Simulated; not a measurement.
# Run report: C$_{22}$H$_{14}$S (charge +1), geometry relaxation (part 2 of 4)

Continued. System: C$_{22}$H$_{14}$S, charge +1, multiplicity 2. Method: UKS r2SCAN-D4/def2-SVP. The geometry: r2SCAN-D4/def2-SVP start.

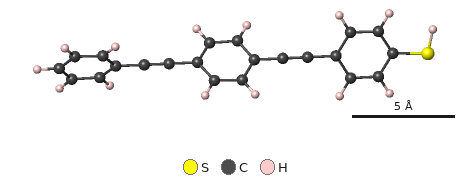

**Figure 1.** The geometry at step 6 of the log (ball-and-stick view, seen at a tilt).

### Trajectory as extended XYZ, continued
```
37
Properties=species:S:1:pos:R:3:forces:R:3 step=2 energy=-33833.49187
S     9.7390    0.3722    0.1059   -0.3382  -0.0181  -0.0003
C     7.9855    0.3744    0.0944    0.4062   0.0126   0.0176
C     7.2195    1.5521   -0.0492   -0.1657   0.0961  -0.0584
C     5.8358    1.4797   -0.0762    0.1260   0.0905  -0.0026
C     5.1738    0.2354    0.0911   -0.2324  -0.0258   0.0072
C     3.7603    0.1659    0.0845    0.2696   0.0137  -0.0163
C     2.5320    0.1036    0.0677   -0.2330  -0.0100   0.0089
C     1.1139    0.0308    0.0455    0.1424   0.0057  -0.0017
C     0.3748    0.0408    1.2513   -0.0892   0.0534   0.1028
C    -1.0136    0.0178    1.2233    0.1115  -0.0506   0.1152
C    -1.7031   -0.1158   -0.0043   -0.1971  -0.0112  -0.0062
C    -3.1210   -0.1896   -0.0304    0.2227   0.0140   0.0071
C    -4.3493   -0.2529   -0.0545   -0.1921  -0.0120  -0.0045
C    -5.7653   -0.3270   -0.0834    0.1240   0.0075   0.0025
C    -6.5422    0.8586   -0.1300   -0.0293   0.0379  -0.0304
C    -7.9293    0.7766   -0.1831    0.0424   0.0208   0.0419
C    -8.5651   -0.4734   -0.1426    0.0120   0.0005   0.0018
C    -7.8046   -1.6504   -0.0722    0.0459  -0.0162  -0.0406
C    -6.4156   -1.5872   -0.0666   -0.0269  -0.0409   0.0287
C    -0.9607   -0.1750   -1.2067    0.1091   0.0630  -0.1101
C     0.4225   -0.0537   -1.1856   -0.0801  -0.0618  -0.1050
C     5.9540   -0.9382    0.2625    0.1141  -0.0699   0.0001
C     7.3370   -0.8733    0.2389   -0.1469  -0.1179   0.0487
H     9.9002    1.7088   -0.0221    0.0178   0.0189  -0.0058
H     7.7087    2.5253   -0.1469    0.0101  -0.0197  -0.0062
H     5.2462    2.3928   -0.1914   -0.0061  -0.0326  -0.0308
H     0.9028    0.1112    2.2057   -0.0082  -0.0269  -0.0088
H    -1.5815    0.0631    2.1559    0.0054   0.0209  -0.0099
H    -6.0398    1.8288   -0.1592    0.0017  -0.0173   0.0340
H    -8.5221    1.6929   -0.2499   -0.0084  -0.0152   0.0109
H    -9.6569   -0.5306   -0.1656    0.0013   0.0003  -0.0004
H    -8.3010   -2.6236   -0.0283   -0.0091   0.0139  -0.0112
H    -5.8164   -2.4998   -0.0143    0.0013   0.0173  -0.0337
H    -1.4876   -0.2772   -2.1587    0.0066  -0.0212   0.0100
H     0.9886   -0.0679   -2.1205   -0.0121   0.0268   0.0073
H     5.4561   -1.9043    0.3769   -0.0090   0.0315   0.0308
H     7.9243   -1.7908    0.3381    0.0134   0.0219   0.0076
37
Properties=species:S:1:pos:R:3:forces:R:3 step=3 energy=-33833.52673
S     9.7047    0.3694    0.1293   -0.0157   0.0513   0.0140
C     7.9650    0.3745    0.1044    0.0101   0.0265  -0.0040
C     7.2010    1.5468   -0.1431    0.0669  -0.1848   0.0338
C     5.8218    1.4710   -0.1837   -0.1082  -0.1890   0.0503
C     5.1611    0.2343    0.0880    0.0850  -0.0016   0.0110
C     3.7550    0.1653    0.0797   -0.1311  -0.0080  -0.0199
C     2.5237    0.1031    0.0635    0.0506   0.0043   0.0100
C     1.1104    0.0307    0.0419    0.1667   0.0090   0.0011
C     0.3780    0.0183    1.2550   -0.1153   0.0045   0.0134
C    -1.0088    0.0052    1.2278    0.1255  -0.0031   0.0229
C    -1.6965   -0.1152   -0.0055   -0.1507  -0.0084  -0.0046
C    -3.1092   -0.1887   -0.0304   -0.1257  -0.0050  -0.0003
C    -4.3402   -0.2523   -0.0539    0.2423   0.0111   0.0042
C    -5.7504   -0.3261   -0.0822   -0.1623  -0.0072  -0.0043
C    -6.5272    0.8668   -0.0415    0.1399  -0.1736  -0.0009
C    -7.9123    0.7845   -0.0967   -0.1105  -0.1683  -0.0102
C    -8.5439   -0.4722   -0.1407    0.1125   0.0050   0.0015
C    -7.7833   -1.6561   -0.1555   -0.1280   0.1565   0.0059
C    -6.3962   -1.5933   -0.1526    0.1201   0.1865   0.0072
C    -0.9589   -0.1616   -1.2147    0.1247   0.0164  -0.0178
C     0.4218   -0.0305   -1.1951   -0.1147  -0.0175  -0.0177
C     5.9380   -0.9313    0.3677   -0.1310   0.1818  -0.0533
C     7.3173   -0.8686    0.3416    0.0439   0.1581  -0.0228
H     9.8776    1.7011   -0.0499    0.0058  -0.0451  -0.0176
H     7.6923    2.5124   -0.3017    0.0256  -0.0872  -0.0233
H     5.2306    2.3719   -0.3852    0.0255  -0.1499   0.0085
H     0.9083    0.0571    2.2103    0.0103   0.0129  -0.0405
H    -1.5765    0.0589    2.1599   -0.0181  -0.0305  -0.0201
H    -6.0259    1.8395    0.0023   -0.0084  -0.1076   0.0107
H    -8.5088    1.7020   -0.1083   -0.0038  -0.0570   0.0379
H    -9.6356   -0.5293   -0.1638   -0.0039  -0.0002   0.0004
H    -8.2808   -2.6308   -0.1669   -0.0083   0.0561  -0.0381
H    -5.7947   -2.5083   -0.1735   -0.0195   0.1065  -0.0114
H    -1.4862   -0.2726   -2.1653   -0.0222   0.0287   0.0191
H     0.9853   -0.0129   -2.1318    0.0097  -0.0119   0.0404
H     5.4370   -1.8857    0.5649    0.0051   0.1429  -0.0107
H     7.9066   -1.7774    0.5059    0.0069   0.0976   0.0249
37
Properties=species:S:1:pos:R:3:forces:R:3 step=5 energy=-33833.61040
S     9.7045    0.3821    0.1956    0.0697   0.2275  -0.0422
C     7.9695    0.3806    0.1333   -0.2297   0.0187  -0.0254
C     7.2058    1.4942   -0.3192    0.1723  -0.1445   0.0815
C     5.8269    1.4112   -0.3671   -0.1553  -0.1583   0.0426
C     5.1574    0.2330    0.0877    0.1910  -0.0038   0.0204
C     3.7530    0.1638    0.0732   -0.0143  -0.0064  -0.0183
C     2.5221    0.1020    0.0562   -0.0408  -0.0015   0.0050
C     1.1123    0.0301    0.0352    0.1252   0.0093   0.0012
C     0.3806   -0.0204    1.2496   -0.0813  -0.0419   0.0214
C    -1.0042   -0.0433    1.2265    0.0768   0.0424   0.0262
C    -1.6983   -0.1151   -0.0090   -0.0928  -0.0055  -0.0027
C    -3.1086   -0.1883   -0.0322   -0.0052   0.0008   0.0009
C    -4.3383   -0.2520   -0.0546    0.0797   0.0033   0.0011
C    -5.7492   -0.3259   -0.0818   -0.2028  -0.0081  -0.0053
C    -6.5293    0.8474    0.1228    0.1531  -0.1415   0.0198
C    -7.9160    0.7686    0.0740   -0.1286  -0.1326  -0.0642
C    -8.5458   -0.4722   -0.1383    0.1544   0.0068  -0.0003
C    -7.7818   -1.6401   -0.3226   -0.1450   0.1202   0.0614
C    -6.3937   -1.5738   -0.3153    0.1370   0.1546  -0.0121
C    -0.9620   -0.1126   -1.2220    0.0816  -0.0345  -0.0237
C     0.4176    0.0075   -1.2017   -0.0853   0.0308  -0.0230
C     5.9320   -0.8721    0.5612   -0.1726   0.1583  -0.0488
C     7.3120   -0.8102    0.5561    0.1355   0.1263  -0.0545
H     9.8862    1.6760   -0.1877   -0.0202  -0.2154   0.0358
H     7.7030    2.4237   -0.6277   -0.0372  -0.1801   0.0264
H     5.2368    2.2674   -0.7205    0.0795  -0.1850   0.0497
H     0.9162   -0.0099    2.2022    0.0038   0.0101  -0.0179
H    -1.5717   -0.0277    2.1602   -0.0032  -0.0272  -0.0156
H    -6.0279    1.8073    0.2932   -0.0376  -0.1315  -0.0119
H    -8.5159    1.6789    0.1930    0.0461  -0.1265   0.0245
H    -9.6375   -0.5293   -0.1608   -0.0001  -0.0005   0.0012
H    -8.2781   -2.6078   -0.4639    0.0325   0.1292  -0.0232
H    -5.7883   -2.4757   -0.4633   -0.0525   0.1278   0.0096
H    -1.4953   -0.1857   -2.1730   -0.0067   0.0276   0.0152
H     0.9812    0.0536   -2.1368    0.0041  -0.0102   0.0171
H     5.4244   -1.7845    0.8985    0.0441   0.1706  -0.0446
H     7.9004   -1.6808    0.8790   -0.0752   0.1905  -0.0273
37
Properties=species:S:1:pos:R:3:forces:R:3 step=6 energy=-33833.65498
S     9.7073    0.3943    0.2260    0.0336   0.2653  -0.0930
C     7.9712    0.3849    0.1456   -0.1823   0.0148   0.0020
C     7.2102    1.4591   -0.3930    0.1635  -0.0951  -0.0175
C     5.8317    1.3701   -0.4493   -0.1406  -0.0758   0.0468
C     5.1573    0.2331    0.0906    0.1383  -0.0057   0.0176
C     3.7528    0.1632    0.0716    0.0620  -0.0033  -0.0138
C     2.5220    0.1013    0.0532   -0.0888  -0.0036   0.0029
C     1.1137    0.0297    0.0322    0.1020   0.0017   0.0012
C     0.3816   -0.0476    1.2463   -0.0512   0.0696   0.0231
C    -1.0022   -0.0612    1.2246    0.0450  -0.0816   0.0381
C    -1.6994   -0.1155   -0.0111   -0.0780  -0.0045  -0.0021
C    -3.1088   -0.1884   -0.0337    0.0578   0.0042   0.0013
C    -4.3381   -0.2521   -0.0557   -0.0191  -0.0014  -0.0014
C    -5.7503   -0.3259   -0.0825   -0.1308  -0.0043   0.0017
C    -6.5311    0.8277    0.2043    0.1221  -0.0712  -0.0745
C    -7.9181    0.7527    0.1442   -0.1164  -0.0672   0.0953
C    -8.5480   -0.4722   -0.1379    0.1244   0.0047   0.0087
C    -7.7831   -1.6243   -0.3914   -0.1197   0.0571  -0.1041
C    -6.3946   -1.5542   -0.3965    0.1100   0.0808   0.0739
C    -0.9626   -0.0957   -1.2247    0.0370   0.0865  -0.0379
C     0.4152    0.0329   -1.2039   -0.0441  -0.0710  -0.0236
C     5.9287   -0.8290    0.6544   -0.1454   0.0818  -0.0679
C     7.3089   -0.7688    0.6519    0.1380   0.0813   0.0345
H     9.8925    1.6511   -0.2703   -0.0310  -0.2597   0.0806
H     7.7110    2.3586   -0.7773   -0.0572  -0.1771   0.0681
H     5.2449    2.1955   -0.8740    0.0859  -0.1753   0.0620
H     0.9189   -0.0447    2.1978    0.0019  -0.0260  -0.0099
H    -1.5689   -0.0763    2.1590    0.0032   0.0186  -0.0184
H    -6.0300    1.7760    0.4300   -0.0411  -0.1235   0.0079
H    -8.5186    1.6505    0.3395    0.0655  -0.1362  -0.0429
H    -9.6398   -0.5293   -0.1591    0.0020   0.0001  -0.0019
H    -8.2785   -2.5794   -0.6083    0.0479   0.1402   0.0457
H    -5.7888   -2.4446   -0.6005   -0.0549   0.1196  -0.0085
H    -1.4990   -0.1372   -2.1760    0.0049  -0.0199   0.0189
H     0.9790    0.0864   -2.1384   -0.0013   0.0260   0.0089
H     5.4183   -1.7136    1.0556    0.0498   0.1627  -0.0408
H     7.8945   -1.6072    1.0570   -0.0926   0.1870  -0.0811
37
Properties=species:S:1:pos:R:3:forces:R:3 step=7 energy=-33833.69844
S     9.7051    0.4088    0.2537    0.0187   0.2788  -0.1238
C     7.9690    0.3920    0.1610   -0.1541  -0.0016  -0.0241
C     7.2136    1.4125   -0.4805    0.1504  -0.0575   0.0783
C     5.8352    1.3220   -0.5338   -0.1320  -0.0750   0.0149
C     5.1563    0.2335    0.0938    0.1160  -0.0055   0.0197
C     3.7528    0.1623    0.0702    0.0532  -0.0032  -0.0073
C     2.5215    0.0997    0.0504   -0.0549  -0.0044   0.0018
C     1.1151    0.0278    0.0292    0.0606   0.0101   0.0002
C     0.3831   -0.0647    1.2437   -0.0240  -0.0582   0.0120
C    -0.9997   -0.0924    1.2231    0.0217   0.0585   0.0174
C    -1.6996   -0.1159   -0.0132   -0.0394  -0.0026  -0.0008
C    -3.1078   -0.1886   -0.0352    0.0202   0.0015   0.0000
C    -4.3375   -0.2522   -0.0566   -0.0068  -0.0008   0.0003
C    -5.7499   -0.3260   -0.0826   -0.1097  -0.0025  -0.0063
C    -6.5302    0.8046    0.2842    0.1101  -0.0809   0.0597
C    -7.9180    0.7275    0.2418   -0.0999  -0.0622  -0.1294
C    -8.5474   -0.4722   -0.1361    0.1412   0.0057  -0.0067
C    -7.7823   -1.5989   -0.4882   -0.1121   0.0545   0.1333
C    -6.3934   -1.5309   -0.4774    0.1019   0.0885  -0.0500
C    -0.9640   -0.0655   -1.2279    0.0277  -0.0566  -0.0176
C     0.4143    0.0482   -1.2068   -0.0290   0.0491  -0.0119
C     5.9228   -0.7780    0.7505   -0.1480   0.0824  -0.0239
C     7.3026   -0.7134    0.7612    0.1333   0.0550  -0.0528
H     9.8941    1.6162   -0.3536   -0.0324  -0.2713   0.1136
H     7.7172    2.2799   -0.9295   -0.0553  -0.1863   0.0606
H     5.2525    2.1097   -1.0306    0.0862  -0.1815   0.0845
H     0.9224   -0.0878    2.1940   -0.0034   0.0129  -0.0151
H    -1.5661   -0.1145    2.1575    0.0049  -0.0262  -0.0173
H    -6.0300    1.7344    0.5806   -0.0436  -0.1359  -0.0384
H    -8.5179    1.6136    0.4838    0.0532  -0.1423   0.0262
H    -9.6392   -0.5291   -0.1579    0.0003  -0.0010   0.0029
H    -8.2768   -2.5422   -0.7512    0.0374   0.1453  -0.0263
H    -5.7879   -2.4030   -0.7523   -0.0603   0.1321   0.0351
H    -1.5013   -0.1004   -2.1789    0.0019   0.0282   0.0177
H     0.9768    0.1278   -2.1404   -0.0024  -0.0136   0.0140
H     5.4094   -1.6255    1.2230    0.0555   0.1708  -0.0798
H     7.8848   -1.5195    1.2310   -0.0871   0.1958  -0.0606
37
Properties=species:S:1:pos:R:3:forces:R:3 step=8 energy=-33833.73979
S     9.7015    0.4231    0.2749    0.0227   0.2442  -0.1378
C     7.9663    0.3975    0.1700   -0.1336   0.0063  -0.0014
C     7.2159    1.3669   -0.5505    0.1458  -0.0628   0.0127
C     5.8381    1.2706   -0.6086   -0.1343  -0.0318   0.0174
C     5.1544    0.2350    0.0978    0.1018  -0.0037   0.0131
C     3.7521    0.1623    0.0705    0.0507  -0.0031  -0.0045
C     2.5206    0.0992    0.0493   -0.0561  -0.0032   0.0007
C     1.1158    0.0273    0.0274    0.0618  -0.0006   0.0005
C     0.3841   -0.0868    1.2410   -0.0268   0.0292   0.0194
C    -0.9982   -0.1075    1.2213    0.0233  -0.0308   0.0146
C    -1.6992   -0.1168   -0.0152   -0.0396  -0.0025  -0.0007
C    -3.1065   -0.1890   -0.0371    0.0378   0.0026  -0.0004
C    -4.3362   -0.2523   -0.0584   -0.0300  -0.0013  -0.0016
C    -5.7483   -0.3258   -0.0839   -0.0885  -0.0031   0.0059
C    -6.5281    0.7741    0.3672    0.1061  -0.0250  -0.0618
C    -7.9158    0.7038    0.3092   -0.1130  -0.0598   0.0957
C    -8.5453   -0.4717   -0.1363    0.1168   0.0011   0.0097
C    -7.7807   -1.5749   -0.5543   -0.1175   0.0526  -0.1053
C    -6.3921   -1.5005   -0.5603    0.1000   0.0340   0.0568
C    -0.9637   -0.0528   -1.2299    0.0204   0.0334  -0.0148
C     0.4134    0.0673   -1.2079   -0.0242  -0.0267  -0.0193
C     5.9158   -0.7216    0.8369   -0.1379   0.0320  -0.0423
C     7.2955   -0.6582    0.8492    0.1327   0.0600   0.0132
H     9.8959    1.5768   -0.4261   -0.0335  -0.2428   0.1258
H     7.7237    2.1930   -1.0685   -0.0644  -0.1819   0.0976
H     5.2594    2.0163   -1.1716    0.0936  -0.1856   0.1126
H     0.9241   -0.1176    2.1907   -0.0027  -0.0105  -0.0158
H    -1.5640   -0.1521    2.1552    0.0030   0.0034  -0.0139
H    -6.0279    1.6842    0.7210   -0.0491  -0.1567  -0.0262
H    -8.5162    1.5641    0.6347    0.0776  -0.1532  -0.0745
H    -9.6372   -0.5288   -0.1561    0.0014   0.0008  -0.0026
H    -8.2758   -2.4922   -0.9005    0.0573   0.1580   0.0782
H    -5.7870   -2.3529   -0.8936   -0.0680   0.1518   0.0259
H    -1.5028   -0.0642   -2.1805    0.0036  -0.0049   0.0143
H     0.9759    0.1546   -2.1408   -0.0042   0.0094   0.0151
H     5.3988   -1.5312    1.3694    0.0627   0.1833  -0.0905
H     7.8739   -1.4190    1.3945   -0.0958   0.1877  -0.1157
37
Properties=species:S:1:pos:R:3:forces:R:3 step=9 energy=-33833.78496
S     9.6949    0.4395    0.2952    0.0444   0.2283  -0.1496
C     7.9607    0.4061    0.1815   -0.0295  -0.0046  -0.0089
C     7.2178    1.3076   -0.6236    0.0999   0.0582  -0.0512
C     5.8403    1.2086   -0.6810   -0.0966   0.0596  -0.0662
C     5.1523    0.2363    0.1013    0.0139   0.0021   0.0117
C     3.7514    0.1619    0.0711    0.0034  -0.0052  -0.0046
C     2.5196    0.0977    0.0485   -0.0233  -0.0035  -0.0002
C     1.1166    0.0252    0.0260    0.0434   0.0091   0.0010
C     0.3846   -0.0977    1.2392   -0.0200  -0.0035   0.0116
C    -0.9968   -0.1235    1.2196    0.0149  -0.0028   0.0170
C    -1.6987   -0.1178   -0.0169   -0.0325  -0.0016  -0.0005
C    -3.1049   -0.1897   -0.0387    0.0181   0.0006  -0.0015
C    -4.3348   -0.2528   -0.0595   -0.0040  -0.0008   0.0009
C    -5.7463   -0.3262   -0.0842   -0.0203   0.0003  -0.0072
C    -6.5238    0.7344    0.4513    0.0714   0.0240   0.0751
C    -7.9118    0.6612    0.4075   -0.0882   0.0552  -0.0499
C    -8.5408   -0.4716   -0.1346    0.0426   0.0021  -0.0091
C    -7.7785   -1.5317   -0.6528   -0.0839  -0.0620   0.0560
C    -6.3897   -1.4603   -0.6464    0.0763  -0.0188  -0.0644
C    -0.9636   -0.0388   -1.2316    0.0154   0.0036  -0.0163
C     0.4133    0.0759   -1.2091   -0.0201  -0.0047  -0.0116
C     5.9065   -0.6540    0.9204   -0.0917  -0.0593   0.0575
C     7.2859   -0.5868    0.9406    0.1028  -0.0540   0.0673
H     9.8955    1.5289   -0.5000   -0.0342  -0.2254   0.1418
H     7.7298    2.0877   -1.2065   -0.0796  -0.1916   0.1239
H     5.2659    1.9056   -1.3079    0.1020  -0.1825   0.1331
H     0.9253   -0.1400    2.1878    0.0005  -0.0006  -0.0089
H    -1.5624   -0.1785    2.1529    0.0021  -0.0017  -0.0123
H    -6.0229    1.6142    0.8759   -0.0585  -0.1668  -0.0679
H    -8.5116    1.5001    0.7866    0.0826  -0.1843  -0.0289
H    -9.6327   -0.5281   -0.1551    0.0007  -0.0013   0.0029
H    -8.2739   -2.4277   -1.0512    0.0602   0.1904   0.0285
H    -5.7851   -2.2827   -1.0508   -0.0794   0.1617   0.0645
H    -1.5033   -0.0405   -2.1817    0.0019   0.0031   0.0125
H     0.9754    0.1742   -2.1409    0.0003   0.0004   0.0084
H     5.3853   -1.4154    1.5169    0.0744   0.1781  -0.1213
H     7.8604   -1.3013    1.5504   -0.1095   0.1979  -0.1329
```

Run time: the r2SCAN-D4/def2-SVP relaxation behind this (37 atoms in its input) took 3.3 min (wall time) on one NVIDIA H100 GPU, with 2 threads of AMD EPYC 7R13. Command: `dft run in.yaml --threads 2 --pin off --events-out ev --progress --plain --max-ram 32768MiB --backend cuda --devices 0, --max-vram 18GiB`. The host and GPU were shared, and the program was a development build.
